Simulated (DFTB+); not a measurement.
Run report: CH₄F₂Si, single-point calculation

CH₄F₂Si, SMILES FC[SiH2]F, computed with GFN1-xTB, R-SCC, dispersion built in (DFTB+ 25.1).

The geometry comes from this level: GFN2-xTB.

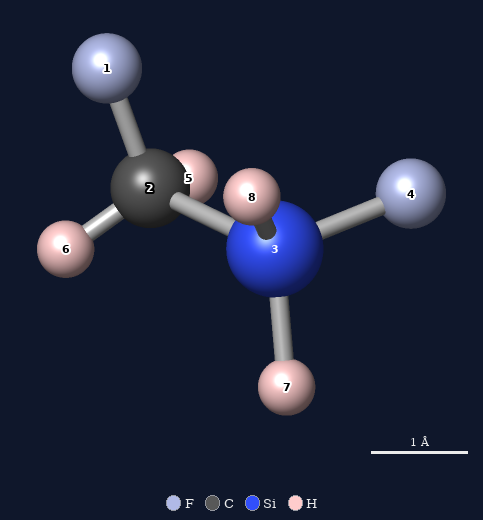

**Figure 1.** The input geometry (ball-and-stick view, seen at a tilt; atoms are numbered from 1 in the order of the input).

Key numbers

```csv
quantity,value
outcome,converged
Mermin free energy,−16.486835 hartree
basis functions,29
HOMO,−11.97 eV
LUMO,−5.42 eV
dipole moment,2.45 D
hardware,"1 thread of Intel Xeon (Granite Rapids), 32 GiB of memory available, shared host"
peak memory,0.073 GiB
```

Notes

Settings chosen away from the usual ones: electronic_temperature. These settings are looser than, or depart from, a standard set-up, so the numbers are not reference values for this system.

Input (dftb_in.hsd)
```
Geometry = {
  TypeNames = {
    "F" "C" "Si" "H"
  }
  TypesAndCoordinates [Angstrom] = {
    1 -0.507660 1.719610 -0.704650
    2 -0.236260 0.879250 0.358810
    3 0.332970 -0.838230 -0.269390
    1 -0.995130 -1.705340 -0.529400
    4 -1.156920 0.823310 0.946640
    4 0.524450 1.386010 0.957590
    4 1.038530 -1.537440 0.792540
    4 1.000020 -0.727170 -1.552140
  }
}
Hamiltonian = xTB {
  Method = "GFN1-xTB"
  Charge = 0
  Filling = Fermi {
    Temperature [Kelvin] = 6000
  }
}
Options = {
  WriteResultsTag = Yes
}
ParserOptions = {
  ParserVersion = 14
}
```

Launched with:
```bash
dftb+ > run.log
```

Log
```
|  DFTB+ development version (commit: a23bfb2)

Reading input file 'dftb_in.hsd'
Parser version: 14

--------------------------------------------------------------------------------

Processed input in HSD format written to 'dftb_pin.hsd'

Starting initialization...
--------------------------------------------------------------------------------
OpenMP threads:              1
Chosen random seed:          135747737
Current stacksize:           unlimited
Mode:                        Static calculation
Self consistent charges:     Yes
SCC-tolerance:                 0.100000E-04
Max. scc iterations:                    100
Shell resolved Hubbard:      Yes
Spin polarisation:           No
Nr. of up electrons:            13.000000
Nr. of down electrons:          13.000000
Periodic boundaries:         No
Electronic solver:           Relatively robust
Mixer:                       Broyden mixer
Mixing parameter:                  0.200000
Nr. of chrg. vec. in memory:            100
Max. SCC-cycles:                        100
tblite library version:      0.3.0
-> parametrization:          GFN1-xTB
-> repulsion:                Yes
-> dispersion:               Yes
-> halogen bonding:          Yes
-> electrostatics:           Yes
   -> isotropic:             Yes
   -> anisotropic:           No
   -> third-order:           Yes
Electronic temperature:              0.190009E-01 H      0.517041E+00 eV
Initial charges:             Set automatically (system chrg:   0.000E+00)
Included shells:             F:  s, p
                             C:  s, p
                            Si:  s, p, d
                             H:  s, s2
Extra options:
                             Mulliken analysis

--------------------------------------------------------------------------------

***  Geometry step: 0

 iSCC Total electronic   Diff electronic      SCC error
    1   -0.16476972E+02    0.00000000E+00    0.10261126E+01
    2   -0.16532456E+02   -0.16476972E+02    0.79425388E+00
    3   -0.16508748E+02   -0.55484174E-01    0.45774975E+00
    4   -0.16561551E+02    0.23707497E-01    0.23167620E+00
    5   -0.16559078E+02   -0.52802791E-01    0.78783526E-01
    6   -0.16562253E+02    0.24731010E-02    0.22385199E-01
    7   -0.16562095E+02   -0.31744667E-02    0.23656118E-01
    8   -0.16562422E+02    0.15802051E-03    0.42830608E-02
    9   -0.16562434E+02   -0.32773146E-03    0.41811581E-03
   10   -0.16562435E+02   -0.12053062E-04    0.63967527E-03
   11   -0.16562435E+02   -0.56282370E-06    0.27330970E-03
   12   -0.16562435E+02   -0.38372526E-07    0.19874164E-03
   13   -0.16562434E+02    0.20410323E-06    0.52321199E-04
   14   -0.16562434E+02    0.40743951E-06    0.12113887E-04
   15   -0.16562434E+02    0.11629539E-06    0.58156748E-06

Total Energy:                      -16.4853217676 H         -448.5884 eV
Extrapolated to 0K:                -16.4860781937 H         -448.6090 eV
Total Mermin free energy:          -16.4868346198 H         -448.6296 eV
Force related energy:              -16.4868346198 H         -448.6296 eV

--------------------------------------------------------------------------------
--------------------------------------------------------------------------------
--------------------------------------------------------------------------------
Missing                                +       0.01 (100.0%)       0.01 (100.0%)
Total                                  =       0.01 (100.0%)       0.01 (100.0%)
--------------------------------------------------------------------------------
```

File detailed.out
```
Fermi distribution function

Calculation with static geometry

********************************************************************************
 iSCC Total electronic   Diff electronic      SCC error
   15   -0.16562434E+02    0.11629539E-06    0.58156748E-06
********************************************************************************

 Total charge:    -0.00000000

 Atomic gross charges (e)
 Atom           Charge
    1      -0.28558211
    2       0.11241179
    3       0.40926180
    4      -0.22494852
    5       0.04530375
    6       0.03190887
    7      -0.05381423
    8      -0.03454135

Nr. of electrons (up):     26.00000000
Atom populations (up)
 Atom       Population
    1       7.28558211
    2       3.88758821
    3       3.59073820
    4       7.22494852
    5       0.95469625
    6       0.96809113
    7       1.05381423
    8       1.03454135

l-shell populations (up)
 Atom Sh.   l       Population
    1   1   0       1.82434716
    1   2   1       5.46123494
    2   1   0       1.02143691
    2   2   1       2.86615130
    3   1   0       1.23211695
    3   2   1       1.61177228
    3   3   2       0.74684897
    4   1   0       1.76525454
    4   2   1       5.45969398
    5   1   0       0.93602945
    5   2   0       0.01866680
    6   1   0       0.94890956
    6   2   0       0.01918157
    7   1   0       1.05578929
    7   2   0      -0.00197506
    8   1   0       1.03699967
    8   2   0      -0.00245831

Orbital populations (up)
 Atom Sh.   l   m       Population  Label
    1   1   0   0       1.82434716  s
    1   2   1  -1       1.78795443  p_y
    1   2   1   0       1.71383705  p_z
    1   2   1   1       1.95944347  p_x
    2   1   0   0       1.02143691  s
    2   2   1  -1       1.02181870  p_y
    2   2   1   0       0.83491986  p_z
    2   2   1   1       1.00941274  p_x
    3   1   0   0       1.23211695  s
    3   2   1  -1       0.52788962  p_y
    3   2   1   0       0.67047451  p_z
    3   2   1   1       0.41340816  p_x
    3   3   2  -2       0.08551479  d_xy
    3   3   2  -1       0.22316189  d_yz
    3   3   2   0       0.11617536  d_z2
    3   3   2   1       0.16922004  d_xz
    3   3   2   2       0.15277690  d_x2-y2
    4   1   0   0       1.76525454  s
    4   2   1  -1       1.82596715  p_y
    4   2   1   0       1.83190618  p_z
    4   2   1   1       1.80182065  p_x
    5   1   0   0       0.93602945  s
    5   2   0   0       0.01866680  s2
    6   1   0   0       0.94890956  s
    6   2   0   0       0.01918157  s2
    7   1   0   0       1.05578929  s
    7   2   0   0      -0.00197506  s2
    8   1   0   0       1.03699967  s
    8   2   0   0      -0.00245831  s2

Fermi level:                        -0.3223986468 H           -8.7729 eV
Band energy:                       -15.3805401932 H         -418.5258 eV
TS:                                  0.0015128522 H            0.0412 eV
Band free energy (E-TS):           -15.3820530454 H         -418.5670 eV
Extrapolated E(0K):                -15.3812966193 H         -418.5464 eV
Input / Output electrons (q):     26.0000000000     26.0000000000

Energy H0:                         -16.5931229812 H         -451.5218 eV
Energy SCC:                          0.0306887836 H            0.8351 eV
Total Electronic energy:           -16.5624341976 H         -450.6868 eV
Repulsive energy:                    0.0789275119 H            2.1477 eV
Halogen correction energy:           0.0000000000 H            0.0000 eV
Total energy:                      -16.4853217676 H         -448.5884 eV
Extrapolated to 0:                 -16.4860781937 H         -448.6090 eV
Total Mermin free energy:          -16.4868346198 H         -448.6296 eV
Force related energy:              -16.4868346198 H         -448.6296 eV

Non-constrained calculation

SCC converged

Dipole moment:    0.60543428   -0.16474377    0.73021201 au
Dipole moment:    1.53886057   -0.41873692    1.85601396 Debye
```

File band.out
```
 KPT            1  SPIN            1  KWEIGHT    1.0000000000000000
     1    -23.2521  2.00000
     2    -22.5954  2.00000
     3    -17.6277  2.00000
     4    -16.7526  2.00000
     5    -15.5989  2.00000
     6    -15.3995  1.99999
     7    -15.2977  1.99999
     8    -15.2569  1.99999
     9    -14.9666  1.99999
    10    -14.3671  1.99996
    11    -13.1546  1.99958
    12    -13.0386  1.99948
    13    -11.9731  1.99591
    14     -5.4160  0.00303
    15     -5.0634  0.00153
    16     -4.4997  0.00051
    17     -2.9368  0.00003
    18     -2.2306  0.00001
    19     -1.9687  0.00000
    20     -1.7891  0.00000
    21     -0.7086  0.00000
    22      1.1308  0.00000
    23      1.9247  0.00000
    24      4.0136  0.00000
    25      7.6699  0.00000
    26      9.7959  0.00000
    27     19.0965  0.00000
    28     31.7142  0.00000
    29     36.2080  0.00000
```

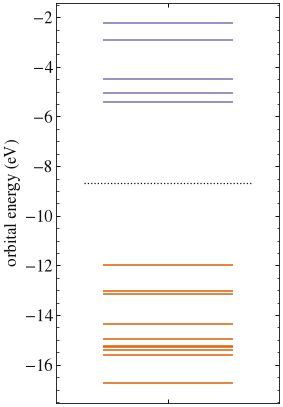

**Figure 2.** Orbital energies near the frontier; the dotted line parts filled from empty levels, and levels within 0.02 eV of each other stand side by side. Highest filled −11.97 eV, lowest empty −5.42 eV, 6.55 eV apart.

The DFTB+ run behind this (8 atoms in its input) needed 0.04 s (wall time) on one thread of Intel Xeon 6975P-C (Granite Rapids). The machine was shared, so the time is rough.
